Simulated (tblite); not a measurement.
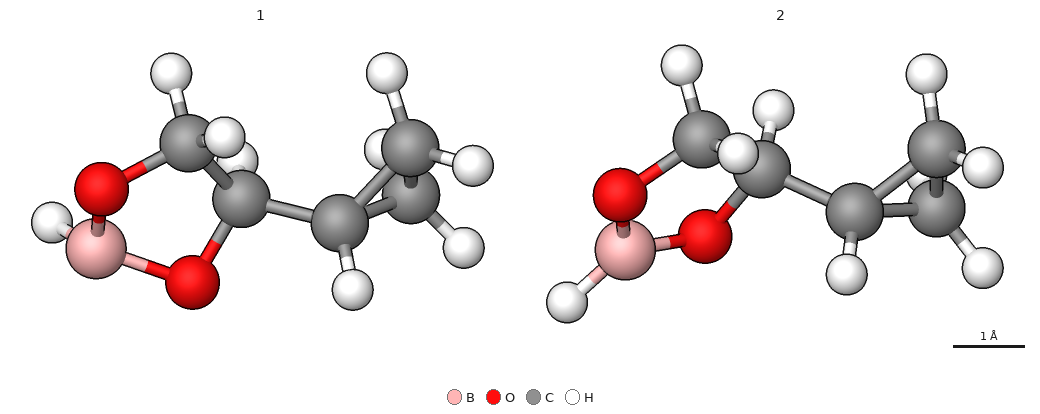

Two geometries of C5H9BO2, drawn at one scale. One is the start of a relaxation, the other its converged end. A ball-and-stick model, seen from a free direction.

Computed with tblite 0.8.0, GFN2-xTB geometry optimisation, gas phase. 

Which geometry has the lower energy?

Structure 2 is the relaxed one. After 101 geometry steps the energy has fallen by 209.8 kJ/mol. The largest move after the best rigid fit is that of an H atom, 1.26 Å. Largest moves by element: H 1.26 Å, O 0.89 Å, C 0.44 Å, B 0.16 Å. Among the contacts that change: B–O 1.472 → 1.355 Å, B–H 1.202 → 1.160 Å, C–H 1.117 → 1.079 Å, C–C 1.516 → 1.553 Å. Bond angles that change, for instance: B–O–C 99.8° → 109.1°, O–B–O 104.8° → 113.2°, C–C–C 112.5° → 120.1°. Groups turn about C–C by about 25°. The run took 0.49 s on 1 thread of Arm Neoverse V2, with other jobs on the host.
